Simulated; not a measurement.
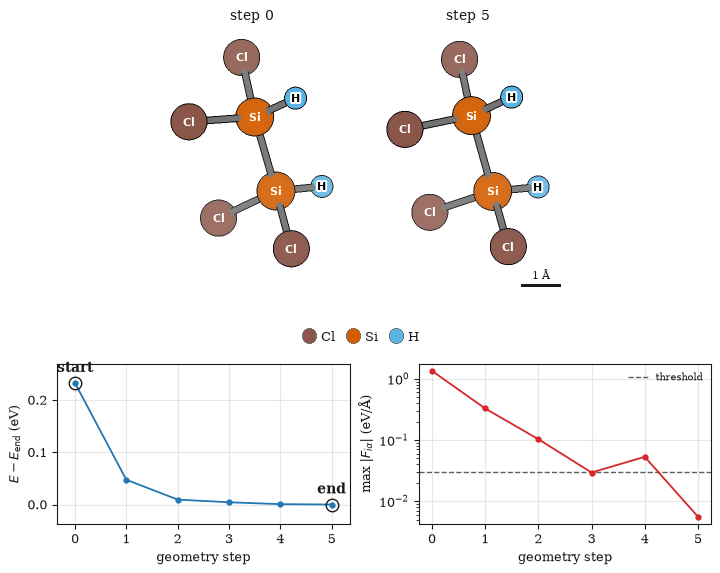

First and last geometry of a relaxation of Si2H2Cl4 (coarse preliminary run), with the history of the run. Style: ball-and-stick. Shown from a free direction.

The start comes from a force field.

Computed with an electronic-structure code, RKS PBE-D4/def2-SVP. (force threshold 0.03 eV/Å; at most 200 steps)

Question: Read the history and describe the run.

Answer: It converged. A Cl atom moves most after the best rigid fit: 0.21 Å. By element the largest moves are Cl 0.21 Å, H 0.08 Å, Si 0.07 Å. Near-neighbour distances that change, for instance: Si–Si 2.276 → 2.349 Å, Cl–Si 2.035 → 2.078 Å, H–Si 1.476 → 1.499 Å, Cl–Si 2.094 → 2.073 Å. Bond angles that change, for instance: Si–Si–Cl 114.5° → 107.4°, Cl–Si–Cl 104.9° → 110.6°, Cl–Si–Si 112.6° → 107.4°. Over 5 geometry steps the energy falls by 0.232 eV. Largest force component: 1.4 eV/Å at the start, 0.0056 eV/Å at the end. The forces were under the threshold at step 3 (counted from 0), but the run went on from there.

Time and hardware: the run behind this (8 atoms in its input) needed 9.5 s of wall time on 4 threads of Arm Neoverse V1. Command: `dft run in.yaml --threads 4 --pin off --events-out ev --progress --plain --max-ram 10444MiB`. The host was shared, and the program was a development build.
